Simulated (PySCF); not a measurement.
**C₄H₅GeNO₃ (SMILES N#CCC(=O)O[C](=O)[GeH3]): density, localisation and related maps**

Input

```
{"job": {"kind": "uv", "xc": "CAM-B3LYP", "basis": "def2-SVPD", "nstates": 8, "ntriplets": 3}, "charge": 0, "multiplicity": 1}
N     -2.160346     1.324480    -1.901265
C     -2.190958     0.516238    -1.095644
C     -2.209927    -0.493827    -0.066371
C     -1.119839    -0.196344     0.957929
O     -1.300439    -0.012299     2.116188
O      0.088590    -0.178905     0.320189
C      1.275584     0.200261     0.917527
O      1.394050     0.518669     2.052822
Ge     2.623105     0.103606    -0.530021
H     -3.180879    -0.503328     0.433609
H     -2.013926    -1.466543    -0.525985
H      2.689846    -1.310359    -1.003535
H      3.954516     0.550102    -0.035809
H      2.149945     0.947777    -1.661801
```

Run with:

```sh
OMP_NUM_THREADS=1 python probes_run.py task.json out
```

Geometry: GFN2-xTB.

Theory: PySCF 2.14.0, CAM-B3LYP/def2-SVPD, SCF density, gas phase.

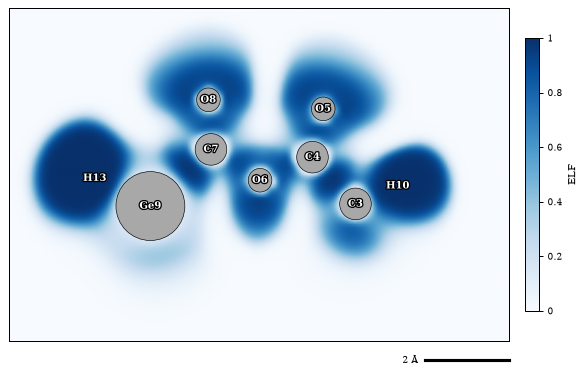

Figure 1. ELF on the plane of atoms C4, O6 and C7. Grey discs cover the atomic cores.

What does the map show?

Atoms in the plane: C, O, Ge and H.
C–O (1.19 Å): the ELF peaks at about 0.85 between the atoms: a short, multiple covalent bond.
C–Ge (1.98 Å): the ELF peaks at about 0.95 in the valence shell of C, 0.7 Å from its nucleus, and is about 0.75 at the midpoint.
C–H (1.09 Å): the ELF climbs to about 1 towards the hydrogen, as it does in any bond to H (a covalent bond by its length).
C–O (1.37 Å): the ELF peaks at about 0.90 between the atoms; a polar covalent bond.
C–C (1.53 Å): the ELF peaks at about 0.95 between the atoms, as expected for a covalent bond.
The ELF also peaks beside O6, O5 and O8, away from the bonds: lone-pair regions.

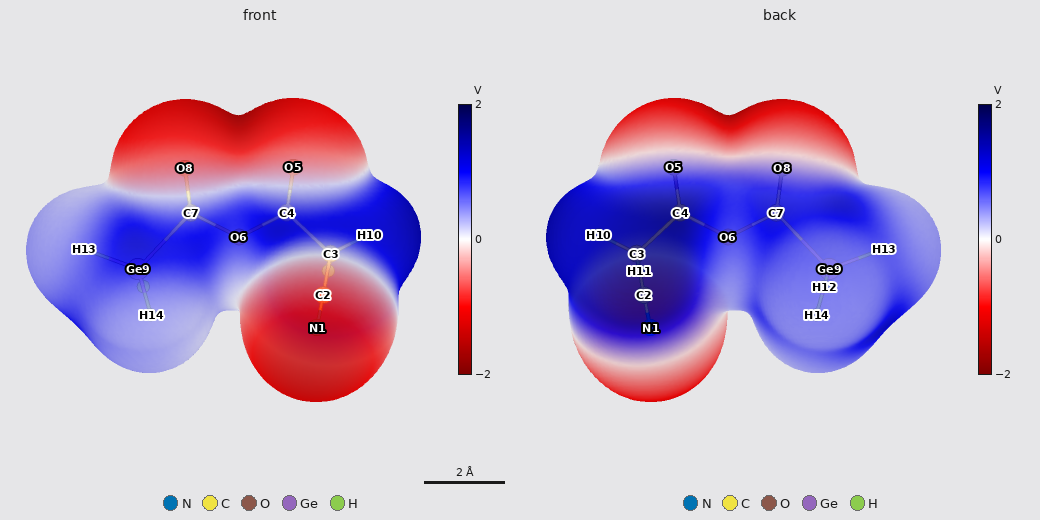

Figure 2. The molecular electrostatic potential painted on the density surface at 0.001 e/bohr³, seen from the front and from behind; the colour scale runs from red (negative) to blue (positive).

Describe the electrostatic potential map.

The most negative region (about −1.6 V) lies over O5 and O8, the most positive (about +1.7 V) over C3, C4 and H11.

Run time: the TDDFT CAM-B3LYP/def2-SVPD run behind this (14 atoms in its input) took 2.9 min on one thread of Arm Neoverse N1, with a peak memory of 1.2 GiB. The host was shared with other jobs, which can slow a run.
